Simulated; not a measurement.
# Geometry relaxation of C$_{6}$F$_{6}$ (charge −1)

- system: C$_{6}$F$_{6}$, charge −1, multiplicity 2
- method: UKS PBE0-D4/def2-TZVPD

Figures and captions count atoms from 1; the log counts them from 0 in places.

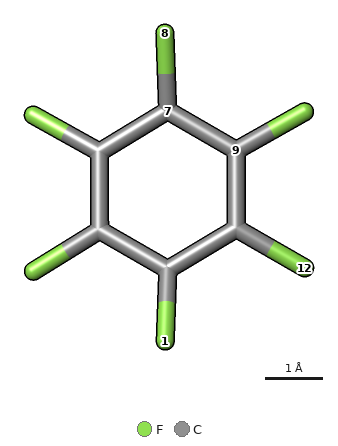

**Figure 1.** The structure as given in the input (stick view, seen on its broad side; atoms are numbered from 1 in the order of the input). Bond lengths as drawn: C–C 1.39 to 1.41 Å and C–F 1.39 to 1.40 Å.

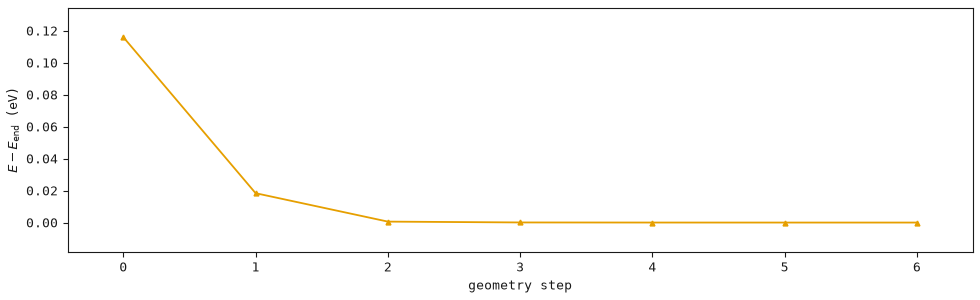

**Figure 2.** Progress of the relaxation, step by step (the first geometry is step 0 here and step 1 in the log).

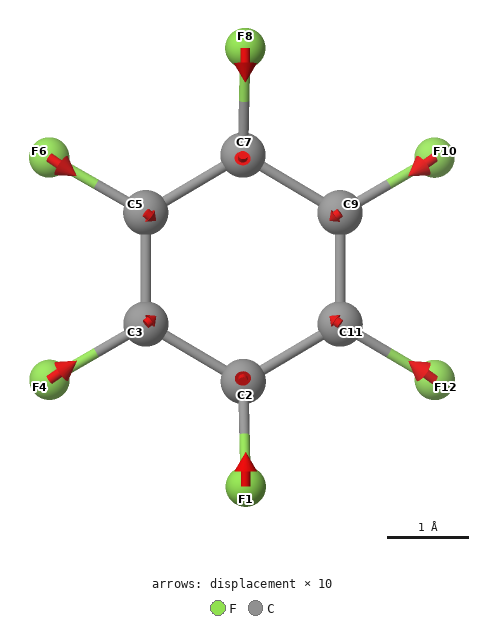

**Figure 3.** The starting structure with the displacements as red arrows, magnified 10 times (ball-and-stick view, seen on its broad side). The two geometries are laid on each other by the best rigid fit. The energy falls by 0.116 eV in 6 geometry steps. Largest force component: 0.89 eV/Å at the start, 0.00044 eV/Å at the end. The largest moves after the best rigid fit, 0.043 Å, are those of F1 and F8. Largest moves by element: F 0.043 Å, C 0.020 Å. Among the contacts that change: C11–F12 1.390 → 1.364 Å, C7–F8 1.405 → 1.380 Å, C3–C5 1.386 → 1.366 Å, C2–C11 1.407 → 1.395 Å. (Atoms are counted from 1 in the order of the input.)

The input and output of the run follow.

### Input
```yaml
crystal:
  periodic: [false, false, false]
  atoms:
    - { symbol: F, position_ang: [-2.6566249, -0.61679789, 0.49812296] }
    - { symbol: C, position_ang: [-1.3685306, -0.33409091, 0.0140639] }
    - { symbol: C, position_ang: [-0.96020652, 1.0072184, -0.10366007] }
    - { symbol: F, position_ang: [-1.91144705, 1.98501699, -0.36882568] }
    - { symbol: C, position_ang: [0.38633446, 1.33639933, -0.1099504] }
    - { symbol: F, position_ang: [0.77673947, 2.64240599, -0.3803229] }
    - { symbol: C, position_ang: [1.36846674, 0.33510598, 0.00110148] }
    - { symbol: F, position_ang: [2.64598121, 0.67960989, 0.47300353] }
    - { symbol: C, position_ang: [0.96092072, -1.01076492, 0.04827095] }
    - { symbol: F, position_ang: [1.91637954, -2.01323777, -0.06768123] }
    - { symbol: C, position_ang: [-0.3856165, -1.33993313, 0.05472685] }
    - { symbol: F, position_ang: [-0.77180657, -2.67046196, -0.05371937] }
magnetization:
  spin_polarized: true
  initial_magnetization: 1
total_charge: -1
basis:
  gaussian: { orbitals: def2-TZVPD }
hamiltonian:
  xc: pbe0
  dispersion: d4
relax:
  f_tol: 0.002
  max_steps: 150
```

Launch command:
```bash
dft run input.yaml --threads 8 --pin off --max-ram 22528MiB --backend cpu --events-out ev --progress --plain --runs-dir out
```

### Log
```
The last accepted step is kept in [file] (removed where the run ends without a failure and the disk answers)
Engine: dft, x86_64-unknown-linux-gnu
Functional definition: PBE0
  parameter a = 0.25
  parameter kappa = 0.804
  parameter beta = 0.06672455060314922
  exchange = (1 - a)*pbe_x(kappa = kappa, mu = beta*pi^2/3) + a*exact_x
  correlation = pbe_c(beta = beta)
2226 factors; their error is unknown
mean field evaluation 1: about -22505.8750 eV, gradient 2.5e1 eV
mean field evaluation 2: about -22506.1552 eV, gradient 2.2e1 eV
mean field evaluation 4: about -22508.3282 eV, gradient 1.9e0 eV
mean field evaluation 8: about -22508.3393 eV, gradient 1.8e-1 eV
mean field evaluation 16: about -22508.3925 eV, gradient 7.5e-3 eV
mean field -22508.39248368 eV, -827.1681670388 hartree, gradient 6.2e-5 eV, S^2 0.761893; 0 other end points of the search recorded, 0 dependent functions left out
the calculation of the forces begins
reference -22508.39254021 eV, -827.1681691164 hartree; 46, 45 occupied and 416, 417 virtual orbitals, 2226 factors
relax step   1: F+E_penalty+E_count = -22508.72045130 eV  Δ(F+E_penalty+E_count) = +0.000e0 eV  max|allowed force component| = 8.924e-1 eV/Å  Δτ_max = 0.0000 Å  (52 SCF iters, accepted)
these checks for a lower state are left out or cut short: starts, cluster_reference, orbital_swaps, neighbouring_geometries, increment
2226 factors; their error is unknown
mean field -22508.48716587 eV, -827.1716465450 hartree, gradient 1.8e-5 eV, S^2 0.762051; 0 other end points of the search recorded, 0 dependent functions left out
the calculation of the forces begins
reference -22508.48722193 eV, -827.1716486055 hartree; 46, 45 occupied and 416, 417 virtual orbitals, 2226 factors
relax step   2: F+E_penalty+E_count = -22508.81807086 eV  Δ(F+E_penalty+E_count) = -9.762e-2 eV  max|allowed force component| = 4.240e-1 eV/Å  Δτ_max = 0.0380 Å  (55 SCF iters, accepted)
these checks for a lower state are left out or cut short: starts, cluster_reference, orbital_swaps, neighbouring_geometries, increment
2226 factors; their error is unknown
mean field evaluation 32: about -22508.5036 eV, gradient 5.8e-4 eV
mean field -22508.50362652 eV, -827.1722514628 hartree, gradient 2.0e-5 eV, S^2 0.761567; 0 other end points of the search recorded, 0 dependent functions left out
the calculation of the forces begins
reference -22508.50368198 eV, -827.1722535009 hartree; 46, 45 occupied and 416, 417 virtual orbitals, 2226 factors
relax step   3: F+E_penalty+E_count = -22508.83585781 eV  Δ(F+E_penalty+E_count) = -1.779e-2 eV  max|allowed force component| = 1.016e-1 eV/Å  Δτ_max = 0.0191 Å  (54 SCF iters, accepted)
these checks for a lower state are left out or cut short: starts, cluster_reference, orbital_swaps, neighbouring_geometries, increment
2226 factors; their error is unknown
mean field -22508.50424418 eV, -827.1722741613 hartree, gradient 2.5e-5 eV, S^2 0.761649; 0 other end points of the search recorded, 0 dependent functions left out
the calculation of the forces begins
reference -22508.50429966 eV, -827.1722762003 hartree; 46, 45 occupied and 416, 417 virtual orbitals, 2226 factors
relax step   4: F+E_penalty+E_count = -22508.83638365 eV  Δ(F+E_penalty+E_count) = -5.258e-4 eV  max|allowed force component| = 3.576e-2 eV/Å  Δτ_max = 0.0037 Å  (55 SCF iters, accepted)
these checks for a lower state are left out or cut short: starts, cluster_reference, orbital_swaps, neighbouring_geometries, increment
2226 factors; their error is unknown
mean field -22508.50434416 eV, -827.1722778357 hartree, gradient 1.9e-5 eV, S^2 0.761690; 0 other end points of the search recorded, 0 dependent functions left out
the calculation of the forces begins
reference -22508.50439966 eV, -827.1722798751 hartree; 46, 45 occupied and 416, 417 virtual orbitals, 2226 factors
relax step   5: F+E_penalty+E_count = -22508.83644030 eV  Δ(F+E_penalty+E_count) = -5.666e-5 eV  max|allowed force component| = 1.042e-2 eV/Å  Δτ_max = 0.0021 Å  (53 SCF iters, accepted)
these checks for a lower state are left out or cut short: starts, cluster_reference, orbital_swaps, neighbouring_geometries, increment
2226 factors; their error is unknown
mean field -22508.50435568 eV, -827.1722782591 hartree, gradient 1.8e-5 eV, S^2 0.761717; 0 other end points of the search recorded, 0 dependent functions left out
the calculation of the forces begins
reference -22508.50441118 eV, -827.1722802988 hartree; 46, 45 occupied and 416, 417 virtual orbitals, 2226 factors
relax step   6: F+E_penalty+E_count = -22508.83644937 eV  Δ(F+E_penalty+E_count) = -9.072e-6 eV  max|allowed force component| = 4.025e-3 eV/Å  Δτ_max = 0.0009 Å  (54 SCF iters, accepted)
these checks for a lower state are left out or cut short: starts, cluster_reference, orbital_swaps, neighbouring_geometries, increment
2226 factors; their error is unknown
mean field -22508.50435355 eV, -827.1722781808 hartree, gradient 1.7e-5 eV, S^2 0.761727; 0 other end points of the search recorded, 0 dependent functions left out
the calculation of the forces begins
reference -22508.50440906 eV, -827.1722802206 hartree; 46, 45 occupied and 416, 417 virtual orbitals, 2226 factors
relax step   7: F+E_penalty+E_count = -22508.83645034 eV  Δ(F+E_penalty+E_count) = -9.628e-7 eV  max|allowed force component| = 4.386e-4 eV/Å  Δτ_max = 0.0002 Å  (53 SCF iters, accepted)
2226 factors; their error is unknown
mean field evaluation 64: about -22508.4546 eV, gradient 4.7e-1 eV
mean field -22508.50435355 eV, -827.1722781808 hartree, gradient 1.7e-5 eV, S^2 0.761727; 1 other end points of the search recorded, 0 dependent functions left out
the calculation of the forces begins
reference -22508.50440906 eV, -827.1722802206 hartree; 46, 45 occupied and 416, 417 virtual orbitals, 2226 factors
Total energy: -22508.83650584 eV, -827.1844845524 hartree
Atom 0 at    -2.614539    -0.606366     0.499614 Å, force     0.000051     0.000010     0.000034 eV/Å
Atom 1 at    -1.358639    -0.332861    -0.003655 Å, force    -0.000192     0.000179     0.000101 eV/Å
Atom 2 at    -0.947157     0.996593    -0.105852 Å, force     0.000439    -0.000396    -0.000064 eV/Å
Atom 3 at    -1.880666     1.958649    -0.355314 Å, force     0.000050     0.000145     0.000006 eV/Å
Atom 4 at     0.379637     1.320960    -0.112100 Å, force    -0.000387    -0.000351     0.000077 eV/Å
Atom 5 at     0.761706     2.604728    -0.367340 Å, force    -0.000084     0.000153    -0.000139 eV/Å
Atom 6 at     1.358970     0.331578    -0.016525 Å, force     0.000189    -0.000165     0.000125 eV/Å
Atom 7 at     2.603845     0.669450     0.474900 Å, force    -0.000050    -0.000005     0.000035 eV/Å
Atom 8 at     0.947946    -1.000547     0.044390 Å, force    -0.000436     0.000385    -0.000123 eV/Å
Atom 9 at     1.885359    -1.985394    -0.058348 Å, force    -0.000051    -0.000144     0.000023 eV/Å
Atom 10 at    -0.378849    -1.324910     0.050706 Å, force     0.000386     0.000357     0.000040 eV/Å
Atom 11 at    -0.757024    -2.631410    -0.045347 Å, force     0.000087    -0.000168    -0.000116 eV/Å
Dipole moment:     0.000015    -0.000078    -0.001211 e Å
```

### Trajectory as extended XYZ (Å, eV, eV/Å), 7 frames, from step=1 to step=7
```
12
Properties=species:S:1:pos:R:3:forces:R:3 step=1 energy=-22508.72045
F    -2.6566   -0.6168    0.4981    0.7952   0.1800  -0.2207
C    -1.3685   -0.3341    0.0141   -0.1022  -0.0209   0.0730
C    -0.9602    1.0072   -0.1037    0.2681   0.1922  -0.0388
F    -1.9114    1.9850   -0.3688    0.6331  -0.6615   0.1520
C     0.3863    1.3364   -0.1100   -0.3263   0.0467  -0.0355
F     0.7767    2.6424   -0.3803   -0.2552  -0.8790   0.1554
C     1.3685    0.3351    0.0011    0.1007   0.0299   0.0720
F     2.6460    0.6796    0.4730   -0.7905  -0.2076  -0.2131
C     0.9609   -1.0108    0.0483   -0.2674  -0.1963  -0.0201
F     1.9164   -2.0132   -0.0677   -0.6355   0.6749   0.0517
C    -0.3856   -1.3399    0.0547    0.3271  -0.0507  -0.0225
F    -0.7718   -2.6705   -0.0537    0.2530   0.8924   0.0467
12
Properties=species:S:1:pos:R:3:forces:R:3 step=2 energy=-22508.81807
F    -2.6239   -0.6076    0.5151    0.3309   0.0709  -0.1507
C    -1.3584   -0.3323    0.0039   -0.2578  -0.0514   0.1737
C    -0.9501    0.9987   -0.1017   -0.0200   0.2498  -0.1123
F    -1.8908    1.9661   -0.3721    0.2994  -0.3098   0.1076
C     0.3813    1.3242   -0.1080   -0.0985   0.2309  -0.1113
F     0.7671    2.6161   -0.3835   -0.1217  -0.4129   0.1090
C     1.3585    0.3320   -0.0089    0.2540   0.0736   0.1713
F     2.6128    0.6727    0.4903   -0.3276  -0.0901  -0.1476
C     0.9508   -1.0021    0.0488    0.0223  -0.2623  -0.0787
F     1.8959   -1.9949   -0.0738   -0.3014   0.3209   0.0601
C    -0.3806   -1.3276    0.0552    0.1006  -0.2435  -0.0784
F    -0.7621   -2.6448   -0.0600    0.1199   0.4240   0.0575
12
Properties=species:S:1:pos:R:3:forces:R:3 step=3 energy=-22508.83586
F    -2.6127   -0.6055    0.5054    0.0383   0.0086  -0.0121
C    -1.3558   -0.3319    0.0008   -0.1011  -0.0257  -0.0220
C    -0.9463    0.9961   -0.1081   -0.0585   0.0280   0.0194
F    -1.8803    1.9579   -0.3584   -0.0033  -0.0026  -0.0045
C     0.3791    1.3201   -0.1143    0.0387   0.0521   0.0192
F     0.7617    2.6039   -0.3699    0.0042  -0.0005  -0.0048
C     1.3560    0.3312   -0.0120    0.1016   0.0229  -0.0229
F     2.6019    0.6694    0.4807   -0.0380  -0.0101  -0.0117
C     0.9471   -1.0004    0.0421    0.0580  -0.0251   0.0241
F     1.8851   -1.9850   -0.0615    0.0034   0.0020  -0.0047
C    -0.3782   -1.3244    0.0484   -0.0392  -0.0493   0.0248
F    -0.7570   -2.6310   -0.0480   -0.0041  -0.0002  -0.0049
12
Properties=species:S:1:pos:R:3:forces:R:3 step=4 energy=-22508.83638
F    -2.6135   -0.6060    0.5018    0.0007   0.0000  -0.0019
C    -1.3573   -0.3324   -0.0013   -0.0357  -0.0086  -0.0030
C    -0.9471    0.9966   -0.1057    0.0054   0.0163  -0.0005
F    -1.8807    1.9581   -0.3579   -0.0002  -0.0018   0.0022
C     0.3796    1.3210   -0.1120   -0.0126   0.0122  -0.0003
F     0.7620    2.6043   -0.3695    0.0011  -0.0015   0.0019
C     1.3576    0.3314   -0.0141    0.0358   0.0082  -0.0033
F     2.6028    0.6693    0.4771   -0.0007  -0.0003  -0.0019
C     0.9479   -1.0006    0.0445   -0.0055  -0.0162   0.0014
F     1.8855   -1.9852   -0.0610    0.0001   0.0021   0.0020
C    -0.3788   -1.3249    0.0508    0.0126  -0.0121   0.0016
F    -0.7573   -2.6313   -0.0476   -0.0011   0.0017   0.0017
12
Properties=species:S:1:pos:R:3:forces:R:3 step=5 energy=-22508.83644
F    -2.6143   -0.6063    0.4999   -0.0020  -0.0004   0.0009
C    -1.3582   -0.3327   -0.0026   -0.0080  -0.0018  -0.0020
C    -0.9473    0.9968   -0.1056    0.0104   0.0015  -0.0004
F    -1.8808    1.9585   -0.3564   -0.0003  -0.0004   0.0010
C     0.3797    1.3212   -0.1118   -0.0102  -0.0032  -0.0001
F     0.7619    2.6047   -0.3682    0.0005  -0.0001   0.0008
C     1.3585    0.3315   -0.0155    0.0080   0.0015  -0.0021
F     2.6036    0.6694    0.4752    0.0020   0.0005   0.0009
C     0.9481   -1.0007    0.0447   -0.0104  -0.0016  -0.0004
F     1.8855   -1.9854   -0.0594    0.0003   0.0005   0.0010
C    -0.3789   -1.3251    0.0510    0.0102   0.0031  -0.0003
F    -0.7572   -2.6315   -0.0462   -0.0005   0.0003   0.0008
12
Properties=species:S:1:pos:R:3:forces:R:3 step=6 energy=-22508.83645
F    -2.6145   -0.6064    0.4995   -0.0008  -0.0002   0.0006
C    -1.3585   -0.3328   -0.0035   -0.0009   0.0000  -0.0005
C    -0.9472    0.9967   -0.1057    0.0040  -0.0010  -0.0002
F    -1.8807    1.9586   -0.3555   -0.0001   0.0002   0.0002
C     0.3796    1.3211   -0.1120   -0.0033  -0.0025   0.0000
F     0.7618    2.6048   -0.3674    0.0001   0.0003   0.0000
C     1.3589    0.3316   -0.0163    0.0009  -0.0001  -0.0005
F     2.6038    0.6694    0.4747    0.0008   0.0003   0.0006
C     0.9480   -1.0006    0.0445   -0.0040   0.0010  -0.0004
F     1.8854   -1.9854   -0.0586    0.0001  -0.0001   0.0002
C    -0.3789   -1.3250    0.0508    0.0033   0.0025  -0.0002
F    -0.7571   -2.6314   -0.0454   -0.0001  -0.0003   0.0000
12
Properties=species:S:1:pos:R:3:forces:R:3 step=7 energy=-22508.83645
F    -2.6145   -0.6064    0.4996    0.0001   0.0000   0.0000
C    -1.3586   -0.3329   -0.0037   -0.0002   0.0002   0.0001
C    -0.9472    0.9966   -0.1059    0.0004  -0.0004  -0.0001
F    -1.8807    1.9586   -0.3553    0.0001   0.0001   0.0000
C     0.3796    1.3210   -0.1121   -0.0004  -0.0004   0.0001
F     0.7617    2.6047   -0.3673   -0.0001   0.0002  -0.0001
C     1.3590    0.3316   -0.0165    0.0002  -0.0002   0.0001
F     2.6038    0.6694    0.4749   -0.0001   0.0000   0.0000
C     0.9479   -1.0005    0.0444   -0.0004   0.0004  -0.0001
F     1.8854   -1.9854   -0.0583   -0.0001  -0.0001   0.0000
C    -0.3788   -1.3249    0.0507    0.0004   0.0004   0.0000
F    -0.7570   -2.6314   -0.0453    0.0001  -0.0002  -0.0001
```

### Results in brief

| quantity | value |
| --- | --- |
| outcome | converged |
| total energy | −22508.8365 eV |
| mean-field energy | −22508.5044 eV |
| ⟨S²⟩ | 0.762 |
| SCF solution under orbital rotations | stable |
| largest force (length of the vector) at the end | 0.001 eV/Å |
| hardware | 8 threads of Intel Xeon @ 2.50GHz (Skylake/Cascade Lake), 189 GiB of memory available, shared host |
| wall time | 5.8 min (CPU time 43 min) |
| peak memory | 3.4 GiB |
